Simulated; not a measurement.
# Structure of PbO

PbO, orthorhombic, space group Pmmn (No. 59), a = 3.978 Å, b = 3.996 Å and c = 5.089 Å. The picture shows the structure after relaxing cell and atoms with PBEsol.

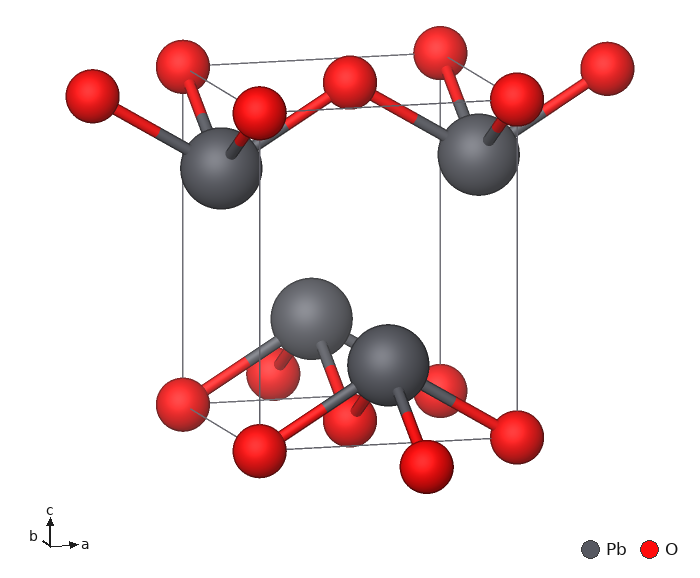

The frame is the conventional cell. Atoms beyond the cell are drawn where they complete the neighbours of those inside.

Each Pb has four O neighbours, 2.32 Å away. Each O is bound to four Pb. The bonds drawn link the atoms into layers; none run from one layer to the next.

The conventional cell holds 2 formula units in 80.9 Å³, which makes a density of 9.16 g/cm³. The structure was constructed for the calculation and doesn't come from an experiment.

Run time: 7 s on 4 threads of Intel Xeon 6975P-C (Granite Rapids), shared host (cell relaxation, PBEsol, PbO, 4 atoms, k-mesh 6×6×6, cutoff 420 eV).
